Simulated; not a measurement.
# Single-point calculation of HfSn2Se6

HfSn2Se6 (P-3m1, 9 atoms in the cell), computed with DFT PBE, scalar-relativistic, plane waves, PAW, no spin polarisation.

The structure was made by a generator, so it may or may not be a known phase.

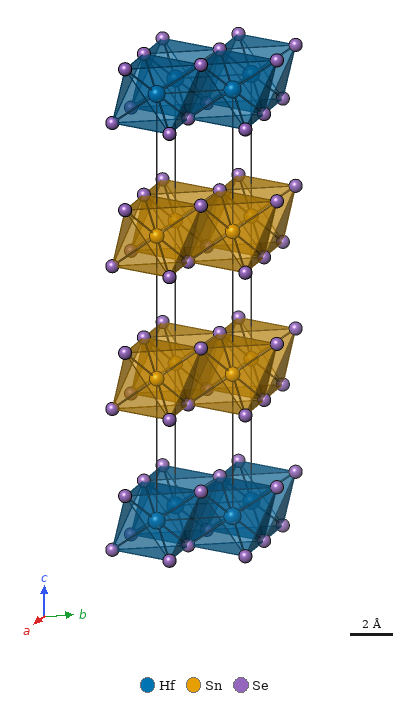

The structure as given in the input (polyhedral view of the cell of the calculation, seen slightly off an axis; polyhedra are completed across the faces of the cell).

Input file
```yaml
crystal:
  lattice:
    - [3.8375998077, 0.0, 0.0]
    - [-1.9187999038, 3.323458923, 0.0]
    - [0.0, 0.0, 21.1522331915]
  atoms:
    - { symbol: Hf, position: [0.0, 0.0, 0.0] }
    - { symbol: Sn, position: [0.0, 0.0, 0.3328270788] }
    - { symbol: Sn, position: [1.0, 1.0, 0.6671729212] }
    - { symbol: Se, position: [0.3333333333, 0.6666666667, 0.073173692] }
    - { symbol: Se, position: [0.3333333333, 0.6666666667, 0.4087393364] }
    - { symbol: Se, position: [0.3333333333, 0.6666666667, 0.7430818385] }
    - { symbol: Se, position: [0.6666666667, 0.3333333333, 0.2569181615] }
    - { symbol: Se, position: [0.6666666667, 0.3333333333, 0.5912606636] }
    - { symbol: Se, position: [0.6666666667, 0.3333333333, 0.926826308] }
basis:
  ecutwfc: 420
kpoints:
  mp_grid: { grid: [6, 6, 1] }
hamiltonian:
  xc: pbe
scf:
  occupations: { method: gaussian, width: 0.1 }
  lower_state_search: "off"
output:
  forces: true
  stress: true
  eigenvalues: true
```

Hardware: 1 thread of Intel Xeon @ 2.70GHz, 189 GiB of memory available, shared host.

Run as:
```bash
dft run input.yaml --threads 1 --pin off --max-ram 2560MiB --backend cpu --events-out ev --progress --plain --runs-dir out
```

The program's output
```
Engine: dft, x86_64-unknown-linux-gnu
Pseudopotentials: kind: paw
Pseudopotential: Hf, paw, valence charge 26, recommended cutoff 420 eV (normal), Hf.paw
Pseudopotential: Sn, paw, valence charge 14, recommended cutoff 420 eV (normal), Sn.paw
Pseudopotential: Se, paw, valence charge 16, recommended cutoff 420 eV (normal), Se.paw
Functional definition: PBE
  parameter kappa = 0.804
  parameter beta = 0.06672455060314922
  exchange = pbe_x(kappa = kappa, mu = beta*pi^2/3)
  correlation = pbe_c(beta = beta)
Crystal: 9 atoms, lattice volume = 269.778 Å³
Basis set: ecut = 420 eV, 5219 PW (Γ), exchange–correlation on 54×54×288 points (8 copies of the dense FFT grid, shifted against one another)
Bands: 90, of which v1, the nominal top of the filled ones, is band 75 counted from 1 (74 counted from 0)
Symmetry: 12 space group operations
Space group: P-3m1 (ITA 164), of the structure as read, at distance tolerance 6.5e-5 Å
k-points: 7 of 36
Non-local potential: Hf, projectors of the file, l = 0: 3, l = 1: 2, l = 2: 2, l = 3: 3
Non-local potential: Sn, projectors of the file, l = 0: 2, l = 1: 2, l = 2: 2, l = 3: 2
Non-local potential: Se, projectors of the file, l = 0: 2, l = 1: 2, l = 2: 3, l = 3: 1
PAW form: soft (Blöchl's): semilocal exchange-correlation on the pseudo side does not see the compensation charge
PAW one-centre angular grid: Hf, 590 points (default); XC on 64 Gauss nodes
PAW one-centre angular grid: Sn, 590 points (default); XC on 64 Gauss nodes
PAW one-centre angular grid: Se, 590 points (default); XC on 64 Gauss nodes
Initial density: superposition of atomic densities (neutral atoms: chi_scale 0, normalization atom), corrected by the library's trained network
Initial wavefunctions: pseudopotential atomic-orbital guess
Functional: x = pbe(κ = 0.804, μ = 0.2195149727645171), c = pbe(β = 0.06672455060314922)
SCF iter   1: F=—  HF=-60590.273144 eV  |F-HF|=—  |Δ(HF+E_count)|=         —  Δρ=1.44e-3  dr2=1.36e-2  ethr=1.77e-3  ⟨swp⟩=5.6  Hψ=2159  notcnv=0  defer=10
preconditioner: auto → Resta (q_TF=auto, 2.474 Å⁻¹)  ε∞=3.0  [insulator: Δε(μ)=0.595 eV  Ē_g=14.396 eV  σ=0.100 eV  W_gap=1.00  n_scr=82 (ndim 8)  ℏωp=20.5 eV  f_vac=0.211  D(μ)=0.00/eV (n_scr^D=0)  ε∞_Penn≈3.0]
SCF iter   2: F=—  HF=-60590.272198 eV  |F-HF|=—  |Δ(HF+E_count)|=   9.46e-4  Δρ=8.53e-4  dr2=2.85e-3  ethr=9.05e-6  ⟨swp⟩=2.0  Hψ=922  notcnv=0  defer=16
SCF iter   3: F=—  HF=-60590.272670 eV  |F-HF|=—  |Δ(HF+E_count)|=   4.72e-4  Δρ=4.80e-4  dr2=2.00e-3  ethr=1.90e-6  ⟨swp⟩=2.0  Hψ=656  notcnv=0  defer=2
automatic band count: iteration 3 solves 86 bands in place of 90: the levels show a gap, and the empty bands left out lie too high to hold charge; the band table lists the bands solved (type scf.n_extra_bands for more)
SCF iter   4: F=—  HF=-60590.272730 eV  |F-HF|=—  |Δ(HF+E_count)|=   6.01e-5  Δρ=2.31e-4  dr2=2.15e-4  ethr=1.33e-6  ⟨swp⟩=2.0  Hψ=640  notcnv=0  defer=2
SCF iter   5: F=—  HF=-60590.272834 eV  |F-HF|=—  |Δ(HF+E_count)|=   1.04e-4  Δρ=6.40e-5  dr2=2.74e-5  ethr=1.43e-7  ⟨swp⟩=2.0  Hψ=710  notcnv=0  defer=2
SCF iter   6: F=—  HF=-60590.272910 eV  |F-HF|=—  |Δ(HF+E_count)|=   7.61e-5  Δρ=3.55e-5  dr2=6.28e-6  ethr=1.83e-8  ⟨swp⟩=2.0  Hψ=1084  notcnv=0  defer=2
SCF iter   7: F=—  HF=-60590.272915 eV  |F-HF|=—  |Δ(HF+E_count)|=   4.35e-6  Δρ=1.23e-5  dr2=6.71e-7  ethr=4.18e-9  ⟨swp⟩=2.0  Hψ=1089  notcnv=0  defer=2
SCF iter   8: F=-60590.272915 eV  HF=-60590.272915 eV  |F-HF|=1.14e-7  |Δ(HF+E_count)|=   3.76e-7  Δρ=4.54e-6  dr2=6.13e-8  ethr=6.67e-11  ⟨swp⟩=7.9  Hψ=2877  notcnv=0
SCF 1 converged in 8 iterations: F = -60590.272915 eV  dr2 = 6.13e-8
  greatest PAW one-centre occupation: 1.000 electrons in one spin orbital (limit 2), on the Se atom at site 7 (counted from 0), in its partial waves of l = 2
```

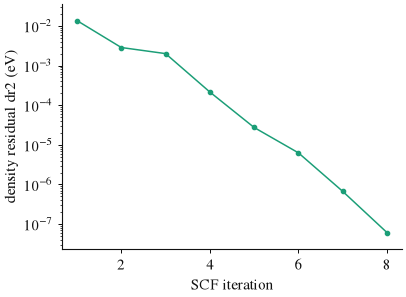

Convergence of the self-consistent field: density residual dr2 against the SCF iteration. The residual falls at every step.

```
SCF converged after 8 iterations
Free energy (F): -60590.272915 eV
Harris-Foulkes:  -60590.272915 eV  (|F-HF|=1.14e-7)
Internal energy: -60590.272884 eV  (E = F + TS)
E sigma→0 (E₀):  -60590.272900 eV
Entropy (-TS):   -0.000031 eV (-0.003 meV/atom)
Fermi energy:    7.050116 eV
--- Per-component energies (eV) ---
  E_band       = -2945.836637
  E_kinetic    = 1502.551629
  E_local      = -31002.676903  (includes V_loc(G=0)·N_el)
  E_nonlocal   = -4881.520623
  E_hartree    = 15230.904436
  E_xc         = -1685.498537
  E_vxc        = -1041.556615  (∫ρ·V_xc dr)
  E_paw        = -26675.640027  (= ΣΔE_a)
  E_vpaw       = 2015.560963  (= ΣTr[D̂ρ^β])
  E_aug_tail   = -0.003617  (compensation charges beyond the density's cutoff)
  E_ewald      = -13078.389243
  E_smearing   = -0.000031  (= −TS)
  E_closure    = 0.000000  (closes the sum)
  Σ components = -60590.272915   (vs F -60590.272915, Δ=0.00e0)
--- Forces (eV/Å), atoms counted from 1 ---
  atom   1  Hf     0.00000000    -0.00000000     0.00000000
  atom   2  Sn     0.00000000     0.00000000     0.00110233
  atom   3  Sn     0.00000000     0.00000000    -0.00110233
  atom   4  Se     0.00000000    -0.00000000    -0.01386114
  atom   5  Se     0.00000000     0.00000000    -0.01202995
  atom   6  Se     0.00000000     0.00000000    -0.01027341
  atom   7  Se     0.00000000    -0.00000000     0.01027341
  atom   8  Se    -0.00000000    -0.00000000     0.01202995
  atom   9  Se    -0.00000000     0.00000000     0.01386114
  max |Σ_I F_I| component: 1.17e-17 eV/Å
--- Stress (GPa, compression-positive) ---
        0.115139      -0.000000       0.000000
       -0.000000       0.115139       0.000000
        0.000000       0.000000      -0.055309
  P = ⅓ Tr σ = 0.0583 GPa (0.583 kbar)
--- Band table (eV; the first three rows and the last of 7) ---
  k-point 0: bands = ["-55.7717", "-40.1060", "-40.1060", "-40.1060", "-40.1060", "-40.1053", "-40.1053", "-40.1053", "-40.1053", "-40.0831", "-40.0831", "-40.0831", "-40.0831", "-40.0822", "-40.0822", "-40.0822", "-40.0822", "-40.0742", "-40.0742", "-40.0734", "-40.0734", "-39.8633", "-39.8633", "-39.8630", "-39.8630", "-39.8570", "-39.8570", "-39.8566", "-39.8566", "-39.8543", "-39.8541", "-24.4057", "-24.3362", "-24.3362", "-14.5748", "-14.5748", "-14.5748", "-14.5748", "-14.5393", "-14.5393", "-14.5294", "-14.5294", "-14.5294", "-14.5294", "-6.8733", "-6.8534", "-6.2135", "-5.8266", "-5.7472", "-5.7228", "-5.7228", "-5.7171", "-5.7171", "-5.7133", "-5.6060", "-5.5692", "-5.0484", "0.8410", "0.9854", "2.6865", "4.3616", "4.3616", "5.1913", "5.4012", "6.1210", "6.1210", "6.1312", "6.1312", "6.1411", "6.4988", "6.4988", "6.5148", "6.5148", "6.8197", "6.8197", "7.9400", "8.3525", "8.3525", "8.4598", "8.8728", "9.6719", "9.7214", "11.1652", "11.1652", "11.1985", "11.1985"]
  k-point 1: bands = ["-55.7711", "-40.1060", "-40.1060", "-40.1059", "-40.1059", "-40.1052", "-40.1052", "-40.1051", "-40.1051", "-40.0831", "-40.0831", "-40.0831", "-40.0831", "-40.0823", "-40.0823", "-40.0823", "-40.0822", "-40.0741", "-40.0741", "-40.0733", "-40.0733", "-39.8632", "-39.8632", "-39.8631", "-39.8629", "-39.8570", "-39.8569", "-39.8567", "-39.8566", "-39.8542", "-39.8541", "-24.4003", "-24.3621", "-24.3420", "-14.5842", "-14.5842", "-14.5654", "-14.5654", "-14.5369", "-14.5369", "-14.5316", "-14.5315", "-14.5290", "-14.5290", "-6.6175", "-6.5981", "-6.0070", "-5.8047", "-5.7457", "-5.7240", "-5.7228", "-5.7164", "-5.7158", "-5.6832", "-5.4325", "-5.3994", "-5.0558", "0.7825", "0.8750", "2.9630", "3.8219", "4.3891", "4.4748", "4.4945", "5.1719", "5.2521", "5.3671", "5.4697", "5.4741", "5.4862", "5.7902", "6.1986", "6.3713", "6.5511", "6.5802", "8.2211", "8.7322", "8.8238", "9.0691", "9.4994", "10.3438", "10.6190", "10.9456", "11.4783", "11.6665", "11.6907"]
  k-point 2: bands = ["-55.7697", "-40.1060", "-40.1060", "-40.1056", "-40.1056", "-40.1052", "-40.1052", "-40.1049", "-40.1049", "-40.0832", "-40.0832", "-40.0831", "-40.0831", "-40.0824", "-40.0824", "-40.0823", "-40.0823", "-40.0740", "-40.0740", "-40.0732", "-40.0732", "-39.8632", "-39.8631", "-39.8629", "-39.8628", "-39.8570", "-39.8569", "-39.8568", "-39.8565", "-39.8540", "-39.8539", "-24.4138", "-24.3890", "-24.3536", "-14.6071", "-14.6071", "-14.5531", "-14.5531", "-14.5478", "-14.5478", "-14.5216", "-14.5216", "-14.5160", "-14.5160", "-5.9496", "-5.9331", "-5.8098", "-5.7473", "-5.7424", "-5.7271", "-5.7250", "-5.7209", "-5.7125", "-5.3861", "-5.0937", "-5.0739", "-5.0314", "0.1936", "0.2173", "2.7599", "2.7968", "2.8634", "3.5494", "4.1255", "4.3522", "4.4070", "4.5589", "4.7015", "4.7208", "5.7056", "5.7125", "5.7689", "5.9743", "6.3355", "6.3774", "7.7554", "7.8215", "7.9223", "9.7345", "9.9769", "10.5895", "10.8627", "11.5691", "11.8288", "11.9116", "12.1828"]
  k-point 6: bands = ["-55.7688", "-40.1057", "-40.1057", "-40.1057", "-40.1057", "-40.1050", "-40.1049", "-40.1049", "-40.1049", "-40.0832", "-40.0832", "-40.0832", "-40.0832", "-40.0824", "-40.0824", "-40.0823", "-40.0823", "-40.0739", "-40.0739", "-40.0731", "-40.0731", "-39.8631", "-39.8629", "-39.8629", "-39.8626", "-39.8569", "-39.8568", "-39.8568", "-39.8566", "-39.8538", "-39.8538", "-24.4071", "-24.4071", "-24.3813", "-14.5855", "-14.5855", "-14.5855", "-14.5855", "-14.5318", "-14.5318", "-14.5318", "-14.5318", "-14.5107", "-14.5107", "-5.7581", "-5.7581", "-5.7408", "-5.7278", "-5.7265", "-5.7265", "-5.7089", "-5.0395", "-5.0395", "-5.0383", "-5.0383", "-4.9872", "-4.9872", "-0.4682", "-0.4615", "2.9393", "2.9393", "2.9493", "3.0071", "3.0071", "3.3214", "3.3659", "3.4170", "3.4170", "4.8401", "4.8646", "4.8646", "5.6142", "5.6142", "5.7950", "5.7950", "8.2239", "8.4216", "8.9464", "9.7240", "9.7240", "11.3934", "11.3934", "11.8650", "11.8650", "12.0443", "12.0443"]
```

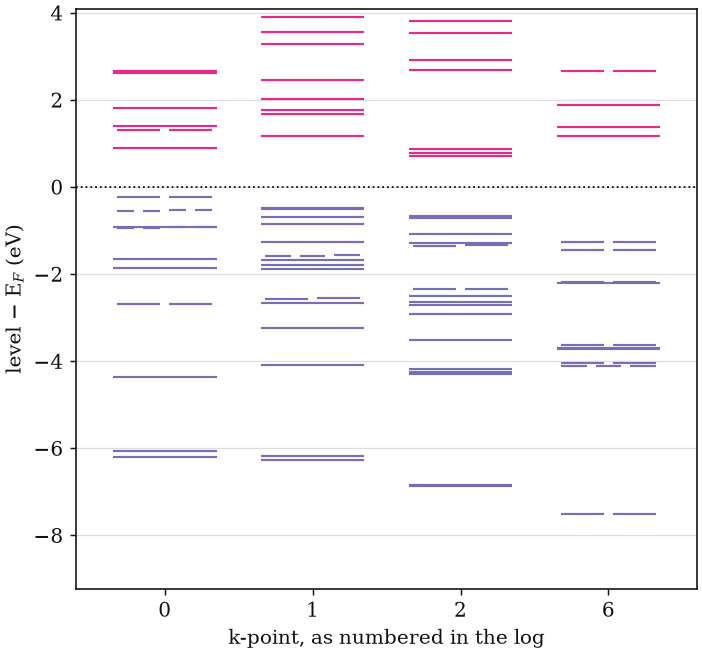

Kohn–Sham levels near the Fermi level (dotted) at the few k-points that the log prints; levels within 0.02 eV of each other stand side by side. Among these points the highest filled and lowest empty levels are 0.94 eV apart; the gap on the full mesh, 0.47 eV, has an edge at a point that isn't printed.

Results in brief

```json
{"quantity": "outcome", "value": "converged"}
{"quantity": "space group (tolerance 0.01 Å)", "value": "P-3m1 (164)"}
{"quantity": "electrons treated", "value": "150"}
{"quantity": "free energy", "value": "−60590.2729 eV"}
{"quantity": "Fermi energy", "value": "7.050 eV"}
{"quantity": "gap on the k-point mesh", "value": "0.47 eV"}
{"quantity": "pressure", "value": "0.06 GPa"}
{"quantity": "largest force (length of the vector)", "value": "0.014 eV/Å"}
{"quantity": "wall time", "value": "9 s"}
{"quantity": "peak memory", "value": "0.61 GiB"}
```

Remarks

Spin–orbit coupling is left out, which matters for Hf.
